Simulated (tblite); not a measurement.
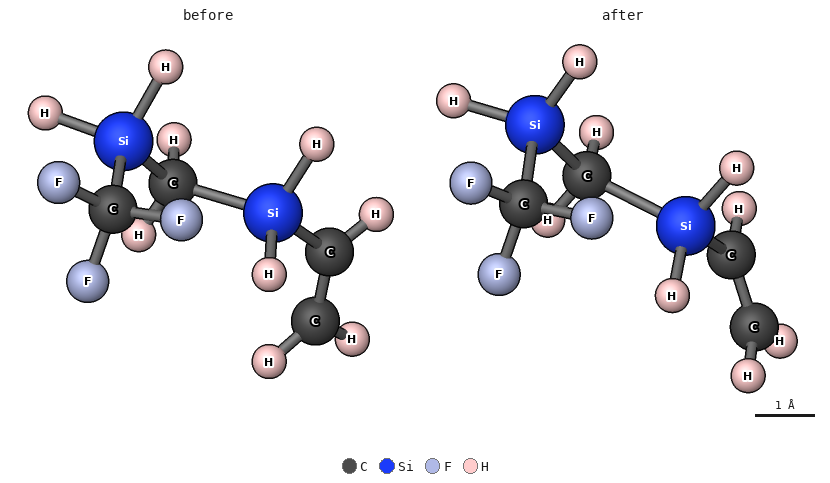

The structure of C₄H₉F₃Si₂ before (left) and after (right) a relaxation, at one scale.

Style: ball-and-stick. Shown from a free direction.

All numbers below come from tblite 0.8.0, GFN2-xTB geometry optimisation, gas phase. 

Question: Summarise the run.

Answer: Over 184 geometry steps the energy falls by 0.531 eV. The largest move after the best rigid fit is that of an H atom, 1.20 Å. Largest moves by element: H 1.20 Å, C 0.42 Å, Si 0.29 Å, F 0.15 Å. Some distances before and after: C–Si 1.827 → 1.947 Å, C–Si 1.839 → 1.926 Å, H–Si 1.500 → 1.462 Å, C–Si 1.849 → 1.885 Å. Among the angles between lasting bonds that change: C–Si–H 105.9° → 115.0°, C–Si–C 115.0° → 106.0°, Si–C–Si 107.7° → 116.6°. Groups turn about C–Si by about 55°. The run took 6.3 s on 1 thread of Intel(R) Xeon(R) Processor @ 2.50GHz (shared host).
